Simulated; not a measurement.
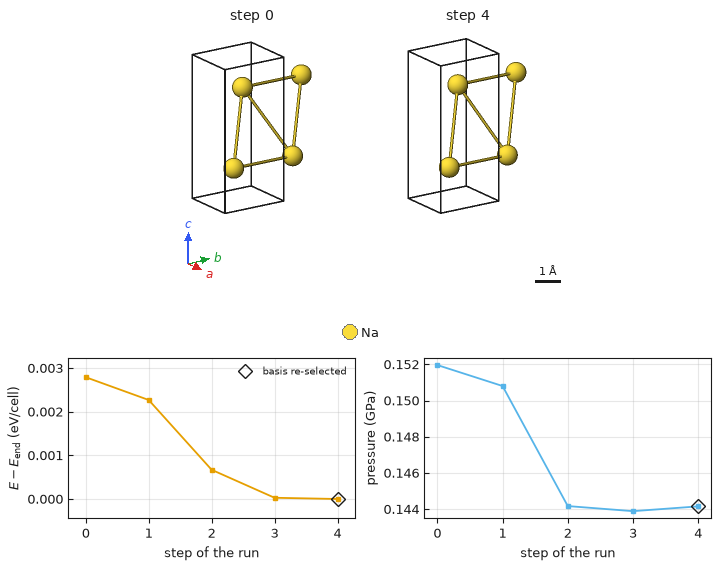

First and last geometry of a relaxation of solid Na (built on the hcp type), with the history of the run. A ball-and-stick model of the cell of the calculation, repeated 1 × 2 × 1 with one cell outlined, seen slightly off an axis.

Computed with DFT r2SCAN, scalar-relativistic, plane waves, PAW.

Input
```yaml
crystal:
  lattice:
    - [3.7896653096, 0.0, 0.0]
    - [-1.8948326548, 3.28194643, 0.0]
    - [0.0, 0.0, 5.954651378]
  atoms:
    - { symbol: Na, position: [0.3333333333, 0.6666666667, 0.75] }
    - { symbol: Na, position: [0.6666666667, 0.3333333333, 0.25] }
basis:
  ecutwfc: 500
  ecutrho_ratio: 4
kpoints:
  mp_grid: { grid: [12, 12, 8] }
hamiltonian:
  xc: r2scan
scf:
  occupations: { method: gaussian, width: 0.05 }
output:
  forces: true
  stress: true
  eigenvalues: true
relax:
  f_tol: 0.02
  max_steps: 40
  cell: { stress_tol: 0.2, fix: [volume] }
```

> Read the history and describe the run.

It converged. The energy falls by 2.8 meV per cell of the calculation in 3 accepted moves (4 points after the start). All forces vanish by symmetry, so only the cell relaxes. The pressure goes from 0.15 to 0.14 GPa. At 1 point the geometry stayed and the basis and grid were re-selected for the new cell (energy shift of less than 0.05 meV per cell of the calculation at most each time). No atom moves by more than 0.005 Å relative to the cell. The drawn cell changes at constant volume: a = b 3.790 → 3.744 Å (−1.2 %), c 5.955 → 6.102 Å (+2.5 %). Some distances before and after: Na1–Na1 3.790 → 3.744 Å, Na1–Na2 3.695 → 3.739 Å. The space group stays P6_3/mmc (No. 194). The run took of the order of 50 core-seconds on a shared host.

```json
{"step": "0", "E − E(0), meV/atom": "0.00", "pressure, GPa": "0.15", "note": ""}
{"step": "1", "E − E(0), meV/atom": "-0.26", "pressure, GPa": "0.15", "note": ""}
{"step": "2", "E − E(0), meV/atom": "-1.06", "pressure, GPa": "0.14", "note": ""}
{"step": "3", "E − E(0), meV/atom": "-1.38", "pressure, GPa": "0.14", "note": ""}
{"step": "4", "E − E(0), meV/atom": "-1.40", "pressure, GPa": "0.14", "note": "same geometry, new basis"}
```
